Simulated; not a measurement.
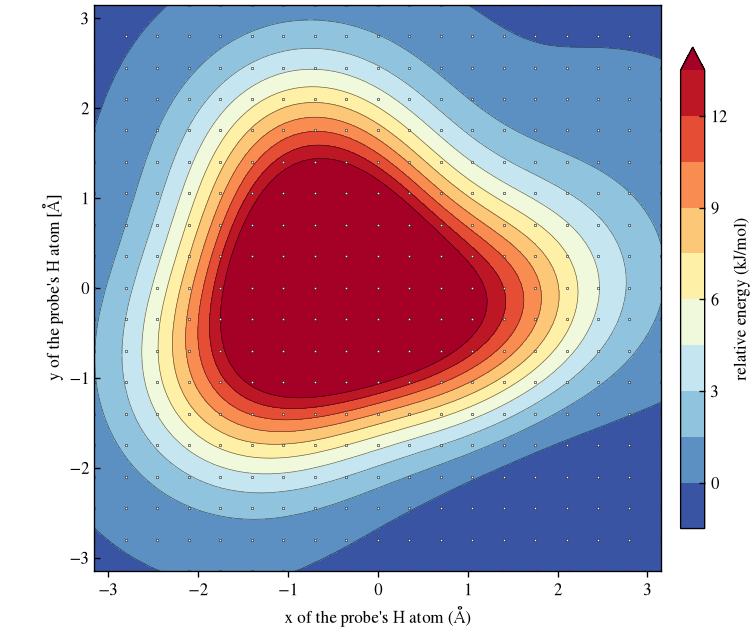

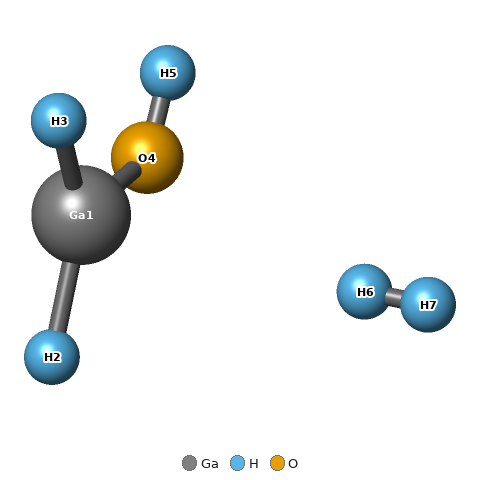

Energy landscape of GaH₃O with the probe H2. The probe is moved over a plane parallel to the molecule's main plane, 2.10 Å above it. First axis: x of the probe's H atom. Second axis: y of the probe's H atom. Nothing is relaxed (molecule and probe rigid, the probe upright with H nearest the plane). The scan uses a 19 × 19 grid. All energies are given in kJ/mol relative to molecule and probe far apart, each relaxed in its own basis (no counterpoise correction). Computed with an electronic-structure code, RHF/def2-SVPD.

Drawn: filled contours, dots at the grid points, one colour for all values above the top of the scale. Between grid points the surface is interpolated. The second picture is the structure at the lowest point.

Summarise what can be read from the map.

The lowest grid point is at x of the probe's H atom = 1.75 Å, y of the probe's H atom = −2.45 Å, −1.0 kJ/mol from molecule and probe far apart, each relaxed in its own basis (no counterpoise correction). The energy also falls towards the edge at x of the probe's H atom = −3.15 Å, y of the probe's H atom = 3.15 Å (0.8 kJ/mol above the lowest) and x of the probe's H atom = −3.15 Å, y of the probe's H atom = −3.15 Å (0.9 kJ/mol above the lowest), where a further well may lie outside the range. The highest grid point, x of the probe's H atom = −0.35 Å, y of the probe's H atom = 0.00 Å, lies 26.4 kJ/mol above the lowest. Fitted over the points near the minimum, the curvatures are about 0.0057 and 0.026 eV/Å² along the soft and the stiff direction.

The input of one point:

```yaml
crystal:
  periodic: [false, false, false]
  atoms:
    - { symbol: Ga, position_ang: [-0.552994, 0.02448, 1.1e-05] }
    - { symbol: H, position_ang: [-1.636039, -1.10021, 2.0e-06] }
    - { symbol: H, position_ang: [-0.800726, 1.574133, -7.0e-06] }
    - { symbol: O, position_ang: [1.136919, -0.555179, -2.0e-05] }
    - { symbol: H, position_ang: [1.85284, 0.056775, 1.4e-05] }
    - { symbol: H, position_ang: [1.75, -2.45, 2.1] }
    - { symbol: H, position_ang: [1.75, -2.45, 2.847247] }
basis:
  gaussian: { orbitals: def2-SVPD }
hamiltonian:
  xc: hf
output:
  forces: true
```

Time for the 361 points that were run: 13 min on 1 thread of Arm Neoverse V2 (shared host).
